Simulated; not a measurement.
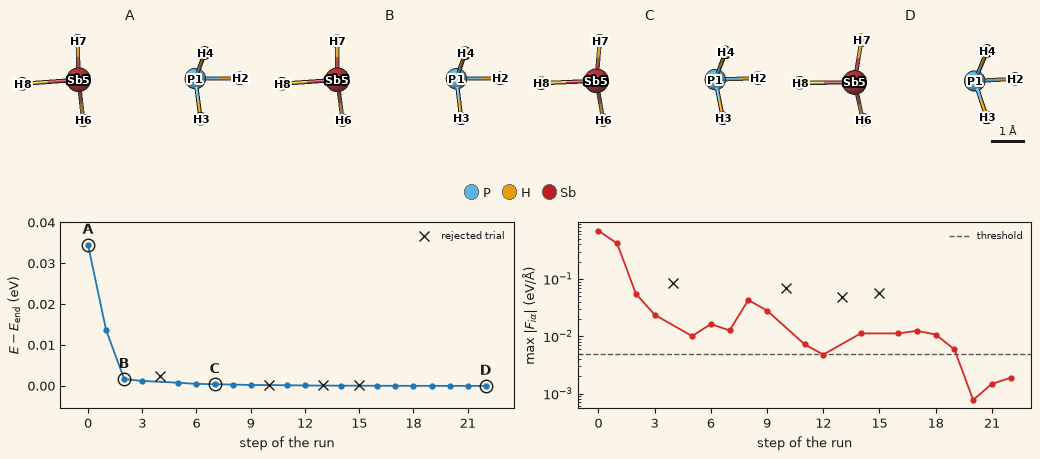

Frames of a relaxation of SbPH₆, marked on the history of the run. A ball-and-stick model, seen face on.

Level of theory: RKS PBE0-D4/def2-TZVP.

Input
```yaml
crystal:
  periodic: [false, false, false]
  atoms:
    - {symbol: P, position_ang: [0.133487, -0.301267, -1.749143]}
    - {symbol: H, position_ang: [0.386892, -0.925519, -3.025950]}
    - {symbol: H, position_ang: [1.205615, 0.645574, -1.918090]}
    - {symbol: H, position_ang: [-0.841755, 0.602253, -2.302234]}
    - {symbol: Sb, position_ang: [-0.344232, 0.522002, 1.742355]}
    - {symbol: H, position_ang: [1.141409, -0.352166, 1.913770]}
    - {symbol: H, position_ang: [-1.255035, -0.946968, 1.872203]}
    - {symbol: H, position_ang: [-0.426381, 0.756091, 3.467090]}
basis:
  gaussian: {orbitals: def2-TZVP}
hamiltonian: {xc: pbe0, dispersion: d4}
relax: {f_tol: 0.005, max_steps: 200}
```

Command:
```bash
dft run in.yaml --threads 4 --pin off --events-out ev --progress --plain --max-ram 9574MiB
```

Question: What happens along the run?

Answer: Over 18 accepted moves (22 points after the start) the energy falls by 0.035 eV. Largest force component: 0.7 eV/Å at the start, 0.0019 eV/Å at the end. The line search rejected the trial steps at points 4, 10, 13, 15 of the run. The forces were under the threshold at step 12, but the run went on from there. The atom that moves furthest after the best rigid fit is H3 (0.24 Å). Largest moves by element: H 0.24 Å, Sb 0.15 Å, P 0.11 Å. Some distances before and after: Sb5–H8 1.742 → 1.714 Å, Sb5–H6 1.732 → 1.705 Å, P1–H2 1.444 → 1.419 Å. The run took 15 s on 4 threads of Intel Xeon 6975P-C (shared host). From step 0 to 2: Sb5 moves most (0.04 Å), energy −0.033 eV. From step 2 to 7: H7 moves most (0.11 Å), energy −0.001 eV. From step 7 to 22: H3 moves most (0.16 Å), energy 0.000 eV.

Limits of the set-up: the start holds two separate molecules, 3.6 Å apart at their closest, whose relative position is a soft coordinate.
